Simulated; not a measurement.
F···CH2BrF (charge −1)

```xyz
6

F    -0.1037   -2.0619    0.3710
C    -0.0080    0.1296   -0.0573
F    -0.5419    0.0334   -1.2702
Br    0.3641    2.2315    0.1862
H     0.9864   -0.2732    0.0232
H    -0.6969   -0.0594    0.7473
```

A transition-state structure; geometry: PBE0-D4/def2-TZVPD.

Method: RKS PBE0-D4/def2-TZVPPD.

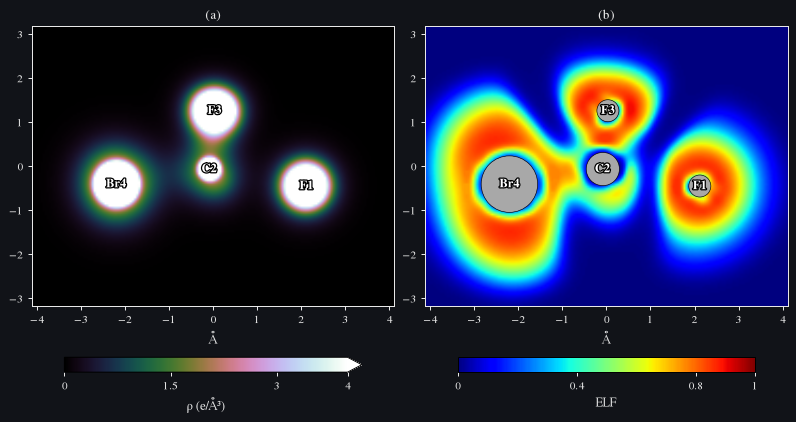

Figure 1. (a) electron density; (b) ELF on the plane of atoms F3, C2 and Br4. Grey discs cover the atomic cores in the ELF map.

Q: Describe what can be read from this map.

A: The plane passes through F, C and Br nuclei.
C2···F1 (2.24 Å): the density falls to about 0.26 e/Å³ on the way; the ELF is about 0.15 at the midpoint.
C–F (1.33 Å): ρ is about 2.4 e/Å³ halfway; the ELF peaks at about 0.85 between the atoms (a shared but strongly polarised pair).
C–Br (2.15 Å): ρ at the midpoint is about 0.74 e/Å³; the ELF peaks at about 0.75 between the atoms; a shared electron pair.
The ELF also peaks beside Br4 and F3, away from the bonds: lone-pair regions.

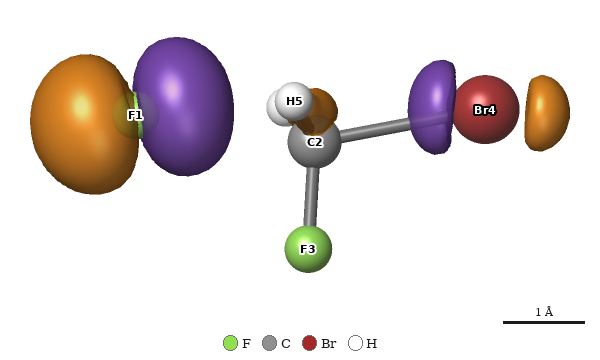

Figure 2. The HOMO at ±0.15 Å⁻³ᐟ² (orange and purple are the two phases), seen across its widest extent.

Q: Describe this orbital and give its energy.

A: It lies mainly on F1 (about 85 %) and Br4 (about 10 %); largely a lone pair of F1. Its energy is −2.12 eV.

Run time: the PBE0-D4/def2-TZVPPD run behind this (6 atoms in its input) took 1.5 s on 4 threads of virtual AMD Turin. Command: `dft run in.yaml --threads 4 --pin off --events-out ev --progress --plain --max-ram 9574MiB`. The host was shared, and the program was a development build.
